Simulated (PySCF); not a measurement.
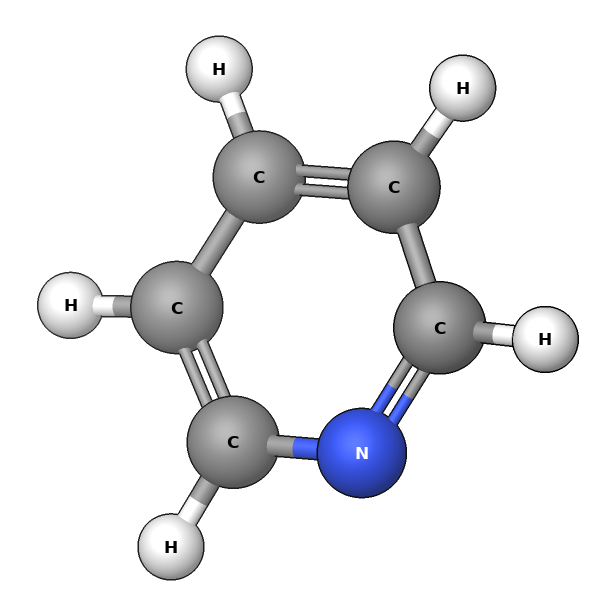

A ball-and-stick model of a molecule. Double and triple bonds are drawn as two and three sticks.

What does the picture show?

The molecule is C₅H₅N. As SMILES it reads `c1ccncc1`. Independent rings (smallest set): 1 of 6 members, 1 of them aromatic. All atoms lie on one plane. Coordination: 5 C trigonal planar; 1 N bent.

More results for the same structure follow; atom numbers are the same in all pictures, views and colours differ. The geometry was computed by an optimisation with PBE0-D3(BJ)/def2-SVP. No frequency run is at hand to confirm it as a minimum.

### Spin–spin coupling

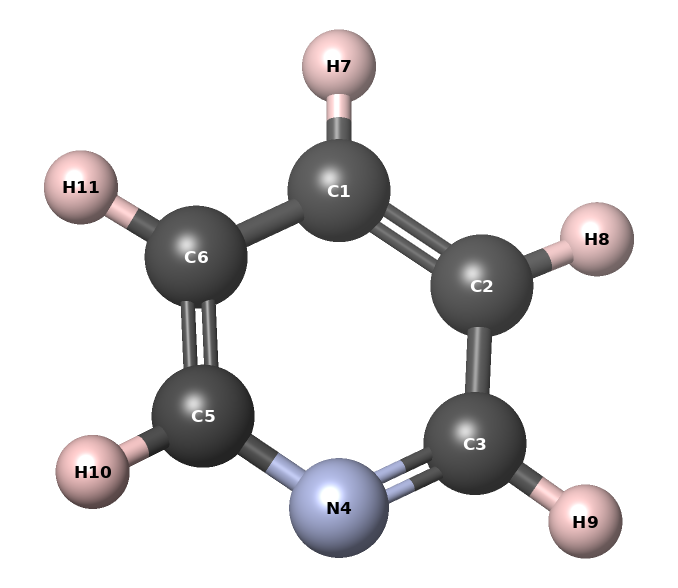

No frequency run is at hand to confirm it as a minimum. Level of theory: B3LYP/6-31G-J indirect spin-spin coupling, non-relativistic, gas phase (PySCF 2.14.0). Isotopes: 13C, 1H, 15N.

Give the spin–spin coupling constants of these pairs, with the number of bonds between them: N4/C5, C2/N4, N4/H9, N4/C6, C1/N4, N4/H8.

| pair | bonds apart | J (Hz) |
| --- | --- | --- |
| N4, C5 | 1 | 4.8 |
| C2, N4 | 2 | 2.9 |
| N4, H9 | 2 | −14.3 |
| N4, C6 | 2 | 2.9 |
| C1, N4 | 3 | −4.2 |
| N4, H8 | 3 | −1.0 |

### Electronic properties

No frequency run is at hand to confirm it as a minimum. Method: B3LYP/cc-pVTZ, gas phase (PySCF 2.14.0).

What is the HOMO energy (Kohn–Sham orbital)?

Answer. −7.11 eV.

Estimate the dipole moment.

Answer. 2.16 D.

Estimate the HOMO–LUMO gap.

Answer. 6.14 eV.

### Quadrupole coupling

No frequency run is at hand to confirm it as a minimum. Electric field gradients from the ground-state density, B3LYP/6-31G-J (PySCF 2.14.0), non-relativistic apart from any core potentials.

Give the largest field-gradient component, the quadrupole coupling constant and the asymmetry for 14N at N4 (Q = 20.44 mb), 2H at H7 (Q = 2.86 mb), 2H at H8 (Q = 2.86 mb), 2H at H9 (Q = 2.86 mb).

```json
{"atom": "N4", "V_zz (a.u.)": "−1.159", "e²qQ/h (MHz)": "−5.57", "η": "0.30"}
{"atom": "H7", "V_zz (a.u.)": "0.308", "e²qQ/h (MHz)": "0.207", "η": "0.05"}
{"atom": "H8", "V_zz (a.u.)": "0.309", "e²qQ/h (MHz)": "0.208", "η": "0.06"}
{"atom": "H9", "V_zz (a.u.)": "0.301", "e²qQ/h (MHz)": "0.202", "η": "0.05"}
```

Wall time of the runs with 11 atoms in the input: B3LYP/6-31G-J indirect spin-spin coupling, 7.3 s; B3LYP/cc-pVTZ indirect spin-spin coupling, 28 s; PBE0-D3(BJ)/def2-SVP geometry optimisation, 42 s. They ran on one thread of Arm Neoverse V1. The times give a sense of scale, and aren't a controlled comparison. The hosts were shared, so the times are rough.
